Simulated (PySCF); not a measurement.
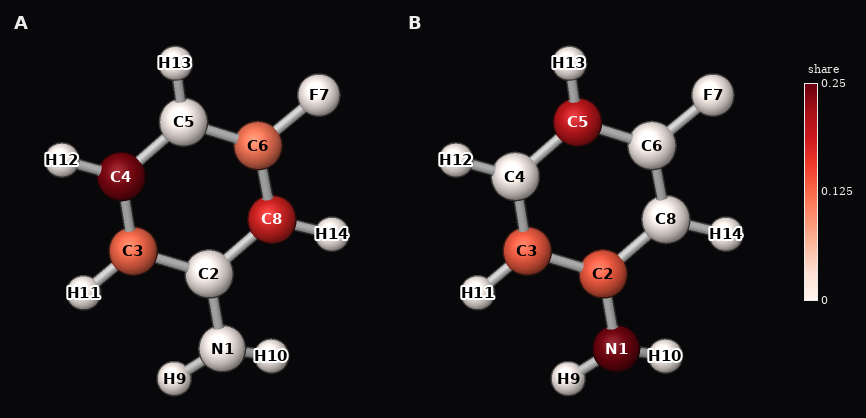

Each panel colours the atoms by their Löwdin share in one orbital (up to four of the largest shares; other atoms are shown as zero). Computed geometry: PBE0-D3(BJ)/def2-SVP optimisation. No frequency run is at hand to confirm it as a minimum. Computed with CAM-B3LYP/def2-SVPD (PySCF 2.14.0).

**The panels show the HOMO, LUMO, in some order. Which is which?**

A: LUMO, 0.82 eV; C4 0.24, C8 0.18, C3 0.12, C6 0.12
B: HOMO, −7.36 eV; N1 0.24, C5 0.19, C2 0.13, C3 0.13

The TDDFT CAM-B3LYP/def2-SVPD run behind this (14 atoms in its input) took 2.1 min of wall time on one thread (processor not recorded).
